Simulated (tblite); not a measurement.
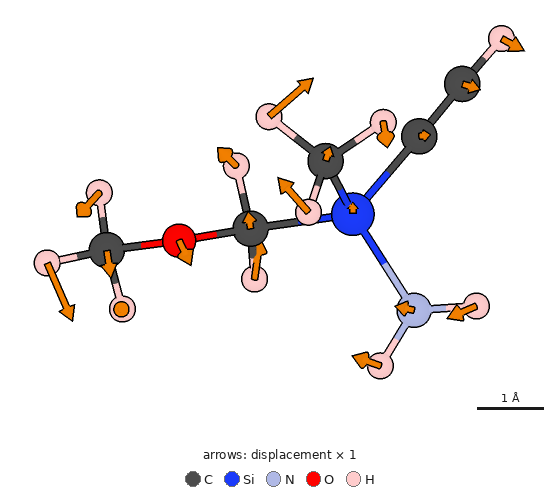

This is a relaxation of C₅H₁₁NOSi. The starting structure is drawn; orange arrows show the displacements, at their true length. The two geometries are superimposed by the best rigid fit.

The picture is a ball-and-stick view, seen from a free direction.

Method: GFN2-xTB geometry optimisation, gas phase in tblite 0.8.0. 

> What happened in the run?

The atom that moves furthest after the best rigid fit is an H atom (1.00 Å). Largest moves by element: H 1.00 Å, O 0.49 Å, C 0.46 Å, N 0.33 Å, Si 0.20 Å. Among the contacts that change: C–Si 1.845 → 1.911 Å, C–Si 1.817 → 1.861 Å, C–H 1.140 → 1.098 Å, N–Si 1.758 → 1.726 Å. Among the angles between lasting bonds that change: N–Si–C 113.8° → 105.2°, H–N–H 118.9° → 110.6°, C–O–C 104.9° → 113.1°. Among other motions, groups turn about C–Si by about 35°, C–Si by about 30°. The energy falls by 11.8 kcal/mol in 156 geometry steps.

Time and hardware: the GFN2-xTB geometry optimisation behind this (19 atoms in its input) needed 4.2 s of wall time on one thread of Intel Xeon at 2.5 GHz, with a peak memory of 0.18 GiB. The host was shared, so the time is rough.
